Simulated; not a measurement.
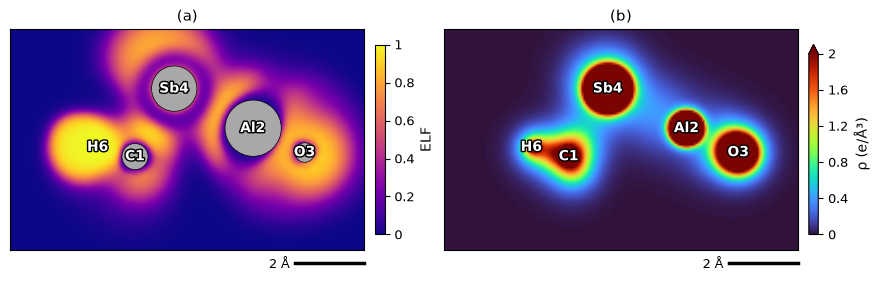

The picture shows: CH3AlOSb (charge −1). (a) ELF; (b) electron density on the plane of atoms C1, Sb4 and Al2. Grey discs cover the atomic cores in the ELF map.

Geometry: B3LYP-D3(BJ)/def2-SVPD; core potentials replace the inner electrons of Sb.

All numbers below come from isolated molecule in a Gaussian basis; Kohn-Sham density functional theory, functional PBE0.

Input file:

```
basis:
  gaussian: {orbitals: def2-TZVPD}
crystal:
  periodic: [false, false, false]
  atoms:
    - {symbol: C, position_ang: [-0.318496, 1.109504, -1.679657]}
    - {symbol: Al, position_ang: [0.070433, -0.769509, 1.251182]}
    - {symbol: O, position_ang: [-0.592586, -2.041366, 2.058634]}
    - {symbol: Sb, position_ang: [1.138996, 1.202318, 0.047598]}
    - {symbol: H, position_ang: [-1.352487, 1.281554, -1.354707]}
    - {symbol: H, position_ang: [-0.027523, 1.919925, -2.364155]}
    - {symbol: H, position_ang: [-0.255638, 0.156575, -2.220285]}
total_charge: -1
hamiltonian: {xc: {name: PBE0}}
output: {forces: true, orbitals: {seedname: orbitals}}
```

Run with:

```sh
dft run input.yaml --threads 2 --pin off --max-ram 4350MiB --events-out events.jsonl --progress --plain --runs-dir runs
```

> Describe what can be read from this map.

Atoms in the plane: C, Al, O, Sb and H.
Al–O (1.65 Å): ρ at the midpoint is about 1 e/Å³; the ELF peaks at about 0.85 in the valence shell of O, 0.6 Å from its nucleus, and is about 0.40 at the midpoint.
C–Sb (2.26 Å): ρ at the midpoint is about 0.59 e/Å³; the ELF peaks at about 0.90 in the valence shell of C, 0.8 Å from its nucleus, and drops to about 0.20 between the two atoms.
Al–Sb (2.55 Å): ρ is about 0.44 e/Å³ halfway, with its minimum of 0.39 e/Å³ about 0.9 Å from Al; the ELF peaks at about 0.80 between the atoms: localised, covalent bonding.
C–H (1.10 Å): the density is about 1.9 e/Å³ at the midpoint; the ELF climbs to about 1 towards the hydrogen, as it does in any bond to H; an ordinary covalent bond to hydrogen.
The ELF also peaks beside O3 and Sb4, away from the bonds: lone-pair regions.

Cost: the run behind this (7 atoms in its input) needed 6 s on 2 threads of Intel Xeon Platinum 8488C (Sapphire Rapids). The host was shared, so the time is rough. The program was a development build.
